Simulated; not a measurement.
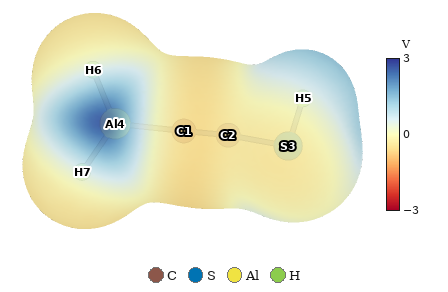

The picture shows: C₂H₃AlS. The molecular electrostatic potential painted on the density surface at 0.001 e/bohr³, seen at a tilt; the colour scale runs from red (negative) to blue (positive).

Geometry: PBE0-D4/def2-TZVP.

Theory: RKS PBE0-D4/def2-TZVPP.

```xyz
7

C     0.1079    0.0058   -0.1157
C     0.9890    0.5169    0.5569
S     2.2830    1.1874    1.3726
Al   -1.2740   -0.7833   -1.1441
H     1.6121    1.5548    2.4818
H    -2.7354   -0.8286   -0.5430
H    -0.9196   -1.3696   -2.5682
```

Describe the electrostatic potential map.

The most negative region (about −0.6 V) lies over C1 and C2, the most positive (about +2.5 V) over Al4.

Time and hardware: the PBE0-D4/def2-TZVPP run behind this (7 atoms in its input) took 2.2 s on 2 threads of Arm Neoverse V2. The host was shared, so the time is rough. The program was a development build.
